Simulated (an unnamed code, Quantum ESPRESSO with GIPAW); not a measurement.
# NMR parameters of a model of germanate glass, Ge10Li6O23, part 2 of 2

LAMMPS, the unnamed code and Quantum ESPRESSO with GIPAW; PBE.

So far. Step 1 (Electric field gradients): The largest coupling is 53.6 MHz, on Ge1 (Ge[6]).

### Step 3. Magnetic response

Level of this step: DFT, PBE, plane-wave PAW (pslibrary 1.0.0 recipes), scalar-relativistic, GIPAW shieldings (Quantum ESPRESSO with GIPAW).

Linear response to a magnetic field of long wavelength gives the induced current, and from it the shielding tensor of every atom at once.

Contents of nmr.in:

```
&inputgipaw
  job = 'nmr'
  prefix = 'x'
  tmp_dir = './tmp/'
  restart_mode = 'from_scratch'
  verbosity = 'low'
  q_gipaw = 0.01
  spline_ps = .true.
  conv_threshold = 1.0d-12
  use_nmr_macroscopic_shape = .false.
  pawproj(1) = .true.
  pawproj(2) = .true.
  pawproj(3) = .true.
/
```

Run with:

```sh
> mpirun -np 4 gipaw.x -in nmr.in > nmr.out
```

The log of the run:

```text
[banner, memory and clock lines left out]
[a note of our patched build left out]

     Parallelizing q-star over 1 images

     IMPORTANT: XC functional enforced from input :
     Exchange-correlation= PBE
                           (   1   4   3   4   0   0   0)
     Any further DFT definition will be discarded
     Please, verify this is what you really want

     Check: negative core charge=   -0.000004
[...]
alpha_pv=     86.1516 eV

     spline_ps is .false., expect some extrapolation errors

     q-space interpolation up to    60.00 Rydberg

     GIPAW job: nmr
     NMR macroscopic correction: no
[...]
Computing the magnetic susceptibility     isolve=0    ethr=  0.1000E-11
     Starting from scratch
     k-point #    1 of     1      pool #  1

     End of magnetic susceptibility calculation

     f-sum rule (1st term):
          -201.1072          0.2228          0.5064
             0.2467       -201.0002          0.3187
             0.4987          0.3211       -201.0570

     f-sum rule (2nd term):
            -3.6332          0.0177          0.0240
             0.0185         -3.6346         -0.0204
             0.0236         -0.0211         -3.6523

     f-sum rule (should be  -204.8223):
          -204.7405          0.2404          0.5304
             0.2653       -204.6348          0.2984
             0.5223          0.3000       -204.7093

[... susceptibilities left out ...]
     Contributions to the NMR chemical shifts: -------------------------------

     Macroscopic shape contribution in ppm:                    0.00
             0.0000          0.0000          0.0000
             0.0000          0.0000          0.0000
             0.0000          0.0000          0.0000

     Core contribution in ppm:

     Atom  1  Ge  pos: (  0.203511  0.575632  0.022911)  core sigma:        2451.73
     Atom  2  Ge  pos: (  0.974422  0.910621  0.114461)  core sigma:        2451.73
     Atom  3  Ge  pos: (  0.043556  0.042914  0.510230)  core sigma:        2451.73
     Atom  4  Ge  pos: (  0.934989  0.427835  0.391763)  core sigma:        2451.73
     Atom  5  Ge  pos: (  0.893451  0.683033  0.769644)  core sigma:        2451.73
[...]
Atom 10  Ge  pos: (  0.474856  0.561658  0.696567)  core sigma:        2451.73
     Atom 11  Li  pos: (  0.714520  0.821601  0.460369)  core sigma:           0.00
     Atom 12  Li  pos: (  0.168426  0.716005  0.419815)  core sigma:           0.00
     Atom 13  Li  pos: (  0.250071  0.931456  0.784380)  core sigma:           0.00
     Atom 14  Li  pos: (  0.670765  0.693266  0.141163)  core sigma:           0.00
     Atom 15  Li  pos: (  0.314775  0.173556  0.062632)  core sigma:           0.00
     Atom 16  Li  pos: (  0.432160  0.867639  0.047748)  core sigma:           0.00
     Atom 17  O   pos: (  0.980786  0.515782  0.916714)  core sigma:         271.07
     Atom 18  O   pos: (  0.824413  0.805322  0.993183)  core sigma:         271.07
     Atom 19  O   pos: (  0.522876  0.339828  0.674055)  core sigma:         271.07
     Atom 20  O   pos: (  0.995904  0.885167  0.700610)  core sigma:         271.07
     Atom 21  O   pos: (  0.061722  0.112676  0.044028)  core sigma:         271.07
[...]
Atom 39  O   pos: (  0.438369  0.233953  0.287041)  core sigma:         271.07

     Bare contribution in ppm:

     Atom  1  Ge  pos: (  0.203511  0.575632  0.022911)  bare sigma:          25.74
[...]
Atom  2  Ge  pos: (  0.974422  0.910621  0.114461)  bare sigma:          25.69
[...]
Atom  3  Ge  pos: (  0.043556  0.042914  0.510230)  bare sigma:          25.28
[...]
Atom  4  Ge  pos: (  0.934989  0.427835  0.391763)  bare sigma:          26.33
[...]
Atom  5  Ge  pos: (  0.893451  0.683033  0.769644)  bare sigma:          25.52
[...]
Atom 15  Li  pos: (  0.314775  0.173556  0.062632)  Total sigma:          78.24
[...]
Li     15    anisotropy:     -6.47    eta:    0.1119
[...]
Atom 16  Li  pos: (  0.432160  0.867639  0.047748)  Total sigma:          78.38
[...]
Li     16    anisotropy:     -8.98    eta:    0.5794
[...]
Atom 17  O   pos: (  0.980786  0.515782  0.916714)  Total sigma:         -28.65
[...]
O      17    anisotropy:    134.79    eta:    0.6515
[...]
Atom 18  O   pos: (  0.824413  0.805322  0.993183)  Total sigma:          77.05
[...]
O      18    anisotropy:    127.83    eta:    0.9586
[...]
Atom 19  O   pos: (  0.522876  0.339828  0.674055)  Total sigma:         122.26
[...]
O      19    anisotropy:   -104.24    eta:    0.8944
[...]
Atom 20  O   pos: (  0.995904  0.885167  0.700610)  Total sigma:          94.90
[...]
O      20    anisotropy:    145.08    eta:    0.9096
[...]
Atom 21  O   pos: (  0.061722  0.112676  0.044028)  Total sigma:         117.81
[...]
O      21    anisotropy:    119.40    eta:    0.7911
[...]
Atom 22  O   pos: (  0.672469  0.686527  0.690687)  Total sigma:         148.06
[...]
O      22    anisotropy:     55.51    eta:    0.2776
[...]
Atom 23  O   pos: (  0.555955  0.897483  0.264828)  Total sigma:         183.14
[...]
O      23    anisotropy:   -141.39    eta:    0.5714
[...]
Atom 24  O   pos: (  0.243026  0.358922  0.947474)  Total sigma:           4.31
[...]
O      24    anisotropy:   -175.11    eta:    0.6450
[...]
Atom 25  O   pos: (  0.630744  0.025215  0.579797)  Total sigma:         129.15
[...]
O      25    anisotropy:    -48.27    eta:    0.8719
[...]
Atom 26  O   pos: (  0.104536  0.521320  0.244896)  Total sigma:         115.29
[...]
O      26    anisotropy:    134.72    eta:    0.2218
[...]
Atom 27  O   pos: (  0.985680  0.560746  0.573438)  Total sigma:         104.20
[...]
O      27    anisotropy:    129.32    eta:    0.1968
[...]
Atom 28  O   pos: (  0.252214  0.981239  0.467108)  Total sigma:         129.40
[...]
O      28    anisotropy:    130.04    eta:    0.6159
[...]
Atom 29  O   pos: (  0.453114  0.038130  0.907319)  Total sigma:         175.12
[...]
O      29    anisotropy:    119.75    eta:    0.4740
[...]
Atom 30  O   pos: (  0.723352  0.506986  0.311650)  Total sigma:         159.69
[...]
O      30    anisotropy:     88.43    eta:    0.9549
[...]
Atom 31  O   pos: (  0.440129  0.570462  0.116087)  Total sigma:         134.91
[...]
O      31    anisotropy:   -144.96    eta:    0.6397
[...]
Atom 32  O   pos: (  0.393971  0.588525  0.477093)  Total sigma:         135.24
[...]
O      32    anisotropy:   -115.79    eta:    0.4417
[...]
Atom 33  O   pos: (  0.327215  0.678581  0.823951)  Total sigma:         107.19
[...]
O      33    anisotropy:    148.94    eta:    0.8795
[...]
Atom 34  O   pos: (  0.938431  0.888159  0.347486)  Total sigma:          65.21
[...]
O      34    anisotropy:    -97.04    eta:    0.5115
[...]
Atom 35  O   pos: (  0.177792  0.812585  0.069273)  Total sigma:          88.73
[...]
O      35    anisotropy:   -172.14    eta:    0.5293
[...]
Atom 36  O   pos: (  0.921003  0.198133  0.399156)  Total sigma:          76.41
[...]
O      36    anisotropy:    124.68    eta:    0.9768
[...]
Atom 37  O   pos: (  0.117226  0.199108  0.673408)  Total sigma:          58.31
[...]
O      37    anisotropy:     74.78    eta:    0.8967
[...]
Atom 38  O   pos: (  0.794485  0.216007  0.886737)  Total sigma:         131.42
[...]
O      38    anisotropy:    116.86    eta:    0.7759
[...]
Atom 39  O   pos: (  0.438369  0.233953  0.287041)  Total sigma:         167.29
[...]
O      39    anisotropy:     84.70    eta:    0.3559
[...]
```

This build of gipaw.x prints that it isn't audited and that its numbers are no references by themselves.

The f-sum rule, a check on cutoff and mesh, is missed by at most 0.19 electrons on its diagonal, or 0.005 an atom. Its off-diagonal terms don't vanish on a single k-point.

### Step 4. Sites, surroundings and shifts

A spectrum shows classes of sites and no single atoms, so each atom is labelled by its neighbours.

Shifts follow from reference lines fitted to measured solids with this functional and these files. 7Li: δ = (88.02 − σ), zero at aqueous Li+, fitted to 7 measured sites in Li2CO3, Li2O, Li2S, Li2Si2O5, Li3PO4, LiF and SrLi2SiO4, with a scatter of 0.56 ppm (standard error over the points kept). Those crystals were relaxed in atoms and cell by the unnamed code on the PAW set used for this model (soft_1). The σ that goes into the line is σ_iso plus the shape term of a spherical sample, 8.0 ppm here.

The shieldings hold no macroscopic shape term. Neighbours count within bond cut-offs, each next neighbour once, also across a shared edge; Qn counts bridges to any network cation, and angles are those at anions between two network cations; modifiers count anions within a fixed reach (Li 2.6, Na and Ca 3.0, Sr 3.2, Ba 3.4, K 3.45 Å to O), and bonds to H stay out of an anion's mean; (×n) marks like atoms. Qn is a tetrahedron with n bridging anions; a number in brackets is a coordination number. C_Q is for 7Li, 17O and 73Ge.

| atom | surroundings | further | mean bond (Å) | bridge angle (°) | σ_iso (ppm) | span (ppm) | δ_iso (ppm) | C_Q (MHz) | η_Q |
| --- | --- | --- | --- | --- | --- | --- | --- | --- | --- |
| Ge1 | Ge[6] | next 6 Ge (an anion bridges three) (a shared edge) | 1.924 | 126 | 1543 | 183 | - | 53.6 | 0.31 |
| Ge2 | Ge[4] | next 4 Ge | 1.787 | 127 | 1339 | 179 | - | -21.9 | 0.75 |
| Ge3 | Ge[5] | next 5 Ge | 1.873 | 136 | 1467 | 199 | - | -40.8 | 0.38 |
| Ge4 | Ge[4] | next 4 Ge | 1.786 | 144 | 1402 | 215 | - | -30.8 | 0.93 |
| Ge5 | Ge[5] | next 6 Ge (an anion bridges three) | 1.875 | 139 | 1487 | 248 | - | 22.6 | 0.60 |
| Ge6 | Ge[4] | next 4 Ge | 1.785 | 130 | 1361 | 145 | - | -21.5 | 0.28 |
| Ge7 | Ge[5] | next 5 Ge (an anion bridges three) (a shared edge) | 1.870 | 133 | 1481 | 245 | - | -31.7 | 0.92 |
| Ge8 | Ge[4] | next 3 Ge | 1.772 | 140 | 1378 | 340 | - | 43.5 | 0.75 |
| Ge9 | Ge[4] | next 3 Ge | 1.782 | 135 | 1330 | 246 | - | 31.9 | 0.58 |
| Ge10 | Ge[4] | next 4 Ge | 1.772 | 131 | 1359 | 278 | - | 43.5 | 0.29 |
| Li11 | Li[4] | - | 2.043 | - | 79.06 | 6.7 | 0.94 | 0.180 | 0.71 |
| Li12 | Li[5] | - | 2.139 | - | 79.95 | 5.8 | 0.05 | -0.091 | 0.68 |
| Li13 | Li[5] | - | 2.212 | - | 79.79 | 10.4 | 0.20 | -0.224 | 0.98 |
| Li14 | Li[4] | - | 1.966 | - | 77.84 | 15.2 | 2.16 | 0.180 | 0.85 |
| Li15 | Li[4] | - | 1.936 | - | 78.24 | 6.7 | 1.76 | 0.128 | 0.66 |
| Li16 | Li[5] | - | 2.120 | - | 78.38 | 10.7 | 1.61 | -0.292 | 0.50 |
| O17 | O on 3 (GeGeGe) | - | 1.968 | - | -28.7 | - | - | 7.54 | 0.63 |
| O18 | bridging Ge-O-Ge | near 1 Li | 1.898 | 120 | 77.0 | - | - | -7.62 | 0.68 |
| O19 | bridging Ge-O-Ge | - | 1.771 | 146 | 122.3 | - | - | -8.27 | 0.56 |
| O20 | bridging Ge-O-Ge | near 1 Li | 1.854 | 147 | 94.9 | - | - | -8.78 | 0.53 |
| O21 | bridging Ge-O-Ge | near 1 Li | 1.817 | 138 | 117.8 | - | - | -7.83 | 0.43 |
| O22 | bridging Ge-O-Ge | near 1 Li | 1.795 | 141 | 148.1 | - | - | -8.12 | 0.70 |
| O23 | non-bridging Ge-O | near 3 Li | 1.725 | - | 183.1 | - | - | -7.36 | 0.26 |
| O24 | bridging Ge-O-Ge | near 1 Li | 1.825 | 109 | 4.3 | - | - | 6.21 | 0.83 |
| O25 | bridging Ge-O-Ge | near 1 Li | 1.807 | 124 | 129.1 | - | - | -7.37 | 0.83 |
| O26 | bridging Ge-O-Ge | near 1 Li | 1.841 | 153 | 115.3 | - | - | -8.65 | 0.26 |
| O27 | bridging Ge-O-Ge | near 1 Li | 1.838 | 145 | 104.2 | - | - | -8.53 | 0.37 |
| O28 | bridging Ge-O-Ge | near 2 Li | 1.827 | 141 | 129.4 | - | - | -7.62 | 0.51 |
| O29 | non-bridging Ge-O | near 3 Li | 1.725 | - | 175.1 | - | - | -7.37 | 0.08 |
| O30 | bridging Ge-O-Ge | near 1 Li | 1.823 | 143 | 159.7 | - | - | -8.05 | 0.53 |
| O31 | bridging Ge-O-Ge | near 2 Li | 1.860 | 122 | 134.9 | - | - | -6.68 | 0.91 |
| O32 | bridging Ge-O-Ge | near 1 Li | 1.794 | 117 | 135.2 | - | - | -6.78 | 0.93 |
| O33 | bridging Ge-O-Ge | near 2 Li | 1.863 | 122 | 107.2 | - | - | -7.21 | 0.66 |
| O34 | bridging Ge-O-Ge | near 2 Li | 1.876 | 124 | 65.2 | - | - | -7.57 | 0.71 |
| O35 | bridging Ge-O-Ge | near 2 Li | 1.832 | 126 | 88.7 | - | - | -6.44 | 0.80 |
| O36 | bridging Ge-O-Ge | - | 1.810 | 133 | 76.4 | - | - | -8.84 | 0.36 |
| O37 | bridging Ge-O-Ge | - | 1.799 | 133 | 58.3 | - | - | -7.81 | 0.53 |
| O38 | bridging Ge-O-Ge | - | 1.786 | 150 | 131.4 | - | - | -9.61 | 0.33 |
| O39 | bridging Ge-O-Ge | near 1 Li | 1.797 | 138 | 167.3 | - | - | -8.31 | 0.63 |

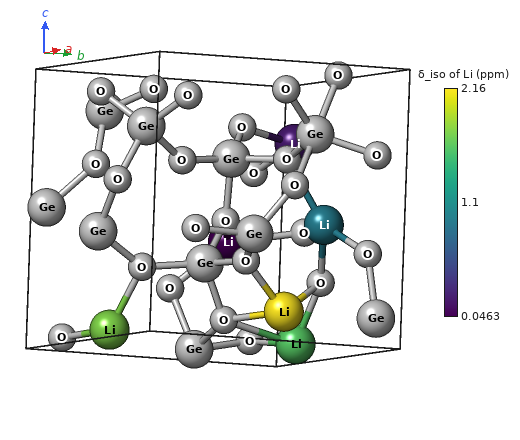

The Li atoms coloured by δ_iso. Some periodic images of atoms are drawn too.

Gathered by surroundings (P_Q = |C_Q| (1 + η²/3)^½):

| nucleus | surroundings | atoms | scale | mean (ppm) | range (ppm) | mean P_Q (MHz) |
| --- | --- | --- | --- | --- | --- | --- |
| 7Li | Li[4] | 3 | δ_iso | 1.62 | 0.94 to 2.16 | 0.177 |
| 7Li | Li[5] | 3 | δ_iso | 0.62 | 0.05 to 1.61 | 0.219 |
| 17O | O on 3 (GeGeGe) | 1 | σ_iso | -28.7 | - | 8.03 |
| 17O | bridging Ge-O-Ge | 20 | σ_iso | 108.3 | 4.3 to 167.3 | 8.29 |
| 17O | non-bridging Ge-O | 2 | σ_iso | 179.1 | 175.1 to 183.1 | 7.41 |
| 73Ge | Ge[4] | 6 | σ_iso | 1361 | 1330 to 1402 | 34.24 |
| 73Ge | Ge[5] | 3 | σ_iso | 1478 | 1467 to 1487 | 33.85 |
| 73Ge | Ge[6] | 1 | σ_iso | 1543 | - | 54.43 |

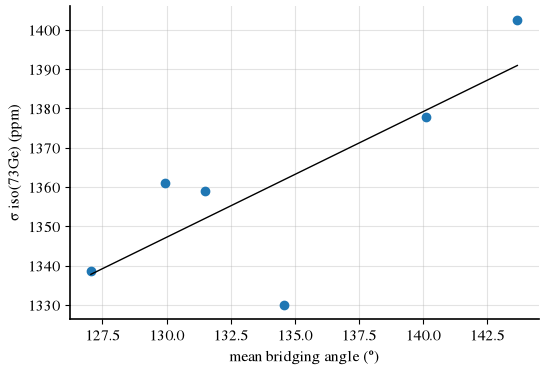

σ_iso of the Ge[4] sites against their mean bridging angle, with a straight-line fit.

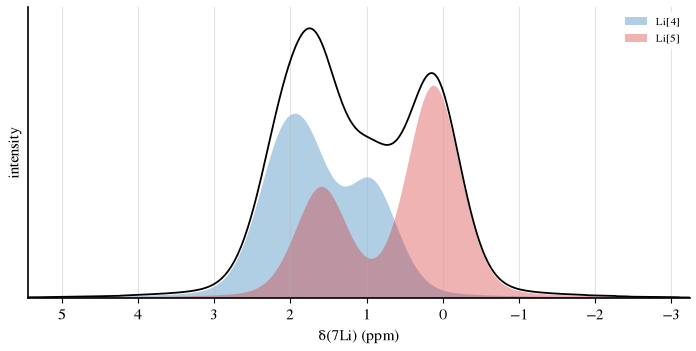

Simulated spectrum: 7Li fast MAS, 20 T (331.0 MHz), central transition to second order, lines broadened by 0.8 ppm; rigid lattice, with dipolar and J couplings and satellite transitions left out. Well-separated maxima, weaker and overlapping ones left out (ppm: height): 1.75: 1.00, 0.14: 0.83.

### Step 5. Results

```yaml
non_bridging_anions_per_network_cation: 0.20
7li_li_with_4_neighbours: 3 atoms, mean δ_iso 1.62 ppm, mean P_Q 0.18 MHz
7li_li_with_5_neighbours: 3 atoms, mean δ_iso 0.62 ppm, mean P_Q 0.22 MHz
17o_o_on_3_gegege: 1 atom, mean σ_iso -28.7 ppm, mean P_Q 8.03 MHz
17o_bridging_ge_o_ge: 20 atoms, mean σ_iso 108.3 ppm, mean P_Q 8.29 MHz
17o_non_bridging_ge_o: 2 atoms, mean σ_iso 179.1 ppm, mean P_Q 7.41 MHz
73ge_ge_with_4_neighbours: 6 atoms, mean σ_iso 1361 ppm, mean P_Q 34.24 MHz
73ge_ge_with_5_neighbours: 3 atoms, mean σ_iso 1478 ppm, mean P_Q 33.85 MHz
73ge_ge_with_6_neighbours: 1 atom, mean σ_iso 1543 ppm, mean P_Q 54.43 MHz
```

**Reading.** The 39 atoms fall into 8 classes of surroundings; 7Li covers δ_iso 0.05 to 2.16 ppm over Li[4] and Li[5]. The 7Li shift falls as the mean bond lengthens (correlation -0.80 over 6 atoms). Non-bridging oxygens have smaller couplings than bridging ones (mean P_Q 7.4 against 8.3 MHz). Higher coordination shields Ge: the mean shift (read from the shieldings) drops by 65 to 117 ppm for each further neighbour, judged on single atoms in some classes. Over the 6 sites of class Ge[4], σ_iso rises with the mean bridging angle, by 3.2 ppm for each degree (correlation +0.77; few points, so a rough guide). The shares of structural units belong to this one small cell, cooled at 100 K/ps, and are not those of a real glass; strain and the lack of motion tend to raise C_Q of tetrahedral and modifier sites. In tests on four oxide crystals this set-up gave field gradients 4 to 9 % above those of a second PAW code at oxygen, and 6 % below at Al in corundum. The response used a single k-point, (¼, ¼, ¼). In tests on three oxide cells of about 25 atoms that left errors of 1 to 3.5 ppm on Si and Al, under 1 ppm on B, Li and H and 5 to 12 ppm on O (r.m.s., against a shifted 2×2×2 mesh); other nuclei were not tested. Spans missed by up to 10 ppm on Si and Al and by tens of ppm on O, so none are given for anions.

[Banner, clock, file and message-heading lines were taken out of the pw.x and gipaw.x logs.]

[Logs are printed without paths, hosts, clocks, repeated set-up lines and the standing remarks that a program may print on its own settings, such as how far it seeks lower states.]

[Hosts, paths, dates, database ids (printed as entryN), source tags and the programs' standing remarks are cut or masked in the printed files.]

[Where a shifted k mesh is named, it is that of the shielding runs; field gradients and relaxations by the unnamed code can have run on the unshifted mesh.]

[This study's Quantum ESPRESSO runs used a patched development version (8.0dev).]
